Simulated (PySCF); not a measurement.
# NMR shielding calculation of C₇H₇Cl

- system: C₇H₇Cl
- method: GIAO BLYP/pcSseg-1 NMR shielding, non-relativistic, gas phase (PySCF 2.14.0)

The geometry comes from this level: GFN2-xTB. It belongs to a series of runs on one base structure; here: BLYP/pcSseg-1; guess huckel. Figures and captions count atoms from 1; the log counts them from 0 in places.

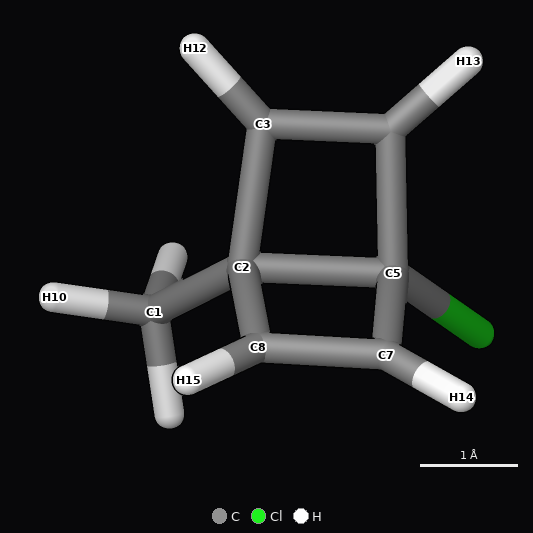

Figure 1. The input geometry (stick view, seen at a tilt; atoms are numbered from 1 in the order of the input).

**The input**
```
{"job": {"kind": "nmr", "xc": "BLYP", "basis": "pcSseg-1", "pop": false, "scf": {"guess": "huckel"}}, "charge": 0, "multiplicity": 1}
C     -1.262653     1.303869    -0.228316
C     -0.284497     0.253150     0.222678
C      1.005263     0.661521     0.915203
C      1.795562     0.004361     0.071906
C      0.650665    -0.544458    -0.748511
Cl     0.686812    -0.324970    -2.487867
C     -0.006572    -1.786654    -0.191821
C     -0.783143    -1.116198     0.653777
H     -0.737129     2.111552    -0.733392
H     -1.794139     1.711734     0.629702
H     -1.985262     0.871226    -0.917018
H      1.169700     1.235674     1.806525
H      2.852521    -0.154089    -0.021417
H      0.168838    -2.821580    -0.412798
H     -1.480381    -1.397148     1.419437
```

The first line tells a small driver script what to run in PySCF; the rest is the geometry in Å.

Run on 1 CPU thread, shared host.

Launch command:
```bash
OMP_NUM_THREADS=1 python <driver script> task.json out
```

**The program's output**
```
final grid: 127808 points
cycle   1  E = -720.7707386598  dE =  6.933e+00  |g| = 5.045e+00  |ddm| = 7.017e+00
cycle   2  E = -624.8215811377  dE =  9.595e+01  |g| = 1.194e+01  |ddm| = 6.394e+01
cycle   3  E = -728.9481936070  dE = -1.041e+02  |g| = 2.656e+00  |ddm| = 6.458e+01
cycle   4  E = -726.8917114799  dE =  2.056e+00  |g| = 3.433e+00  |ddm| = 8.567e+00
cycle   5  E = -730.7963079943  dE = -3.905e+00  |g| = 4.451e-01  |ddm| = 6.736e+00
cycle   6  E = -730.7903117306  dE =  5.996e-03  |g| = 5.147e-01  |ddm| = 1.297e+00
cycle   7  E = -730.8513842563  dE = -6.107e-02  |g| = 1.211e-01  |ddm| = 6.253e-01
cycle   8  E = -730.8545572986  dE = -3.173e-03  |g| = 5.575e-02  |ddm| = 1.513e-01
cycle   9  E = -730.8552743449  dE = -7.170e-04  |g| = 1.543e-02  |ddm| = 4.869e-02
cycle  10  E = -730.8553322234  dE = -5.788e-05  |g| = 4.154e-03  |ddm| = 2.041e-02
cycle  11  E = -730.8553365397  dE = -4.316e-06  |g| = 8.476e-04  |ddm| = 5.179e-03
cycle  12  E = -730.8553367365  dE = -1.969e-07  |g| = 1.645e-04  |ddm| = 1.526e-03
cycle  13  E = -730.8553367360  dE =  5.675e-10  |g| = 1.693e-04  |ddm| = 4.339e-04
cycle  14  E = -730.8553367425  dE = -6.558e-09  |g| = 5.253e-05  |ddm| = 1.951e-04
cycle  15  E = -730.8553367432  dE = -6.587e-10  |g| = 1.606e-05  |ddm| = 7.429e-05
converged SCF energy = -730.8553367432

GIAO shielding tensors (ppm)
atom      isotropic    diamagn.    paramagn.     s11        s22        s33       span
  0 C      162.326     241.806     -79.480    152.963    156.623    177.392     24.430
  1 C      106.630     248.860    -142.231     91.744    111.414    116.731     24.987
  2 C       20.779     249.284    -228.505    -94.425     11.026    145.737    240.162
  3 C       26.197     249.635    -223.438    -79.585     19.712    138.464    218.049
  4 C       96.065     250.546    -154.481     83.212     86.130    118.853     35.641
  5 Cl     806.961    1147.374    -340.413    672.488    702.760   1045.634    373.146
  6 C       26.219     249.629    -223.411    -79.516     19.725    138.448    217.964
  7 C       20.772     249.286    -228.514    -94.436     11.012    145.740    240.176
  8 H       30.328      28.634       1.694     26.431     29.275     35.279      8.848
  9 H       30.174      27.900       2.273     26.462     27.816     36.243      9.781
 10 H       30.328      28.633       1.695     26.429     29.278     35.277      8.848
 11 H       24.928      31.804      -6.876     22.898     25.360     26.526      3.629
 12 H       25.245      31.885      -6.640     24.010     25.159     26.567      2.556
 13 H       25.250      31.886      -6.636     24.022     25.162     26.565      2.543
 14 H       24.926      31.804      -6.878     22.891     25.362     26.525      3.634
```

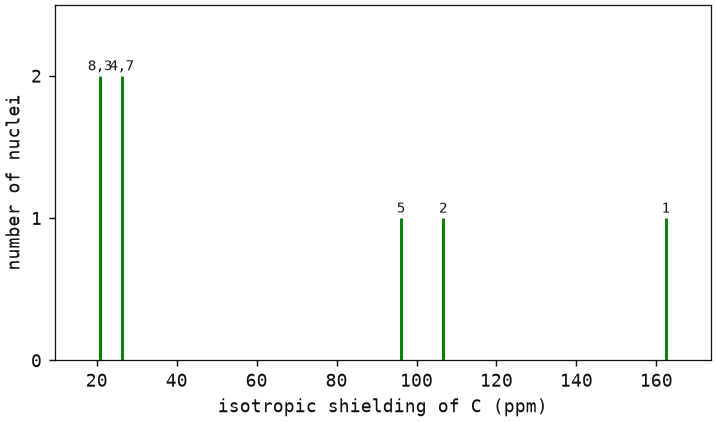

Figure 2. Isotropic shieldings of the carbon nuclei in this fixed geometry, labelled by atom number; shielding grows to the right, so chemical shift grows to the left. The least shielded is C8 (20.8 ppm), the most shielded C1 (162.3 ppm).

**Summary**

| quantity | value |
| --- | --- |
| outcome | converged |
| total energy | −730.855337 hartree |
| HOMO | −5.92 eV |
| LUMO | −1.77 eV |
| dipole moment | 1.96 D |
| isotropic shielding, C | 20.8 to 162.3 ppm |
| isotropic shielding, Cl | 807.0 ppm |
| isotropic shielding, H | 24.9 to 30.3 ppm |
| wall time | 39 s |
| peak memory | 0.71 GiB |

**Remarks**

Settings chosen away from the usual ones: BLYP/pcSseg-1; guess huckel.

Hardware: one thread of Arm Neoverse V1. The machine was shared with other jobs.
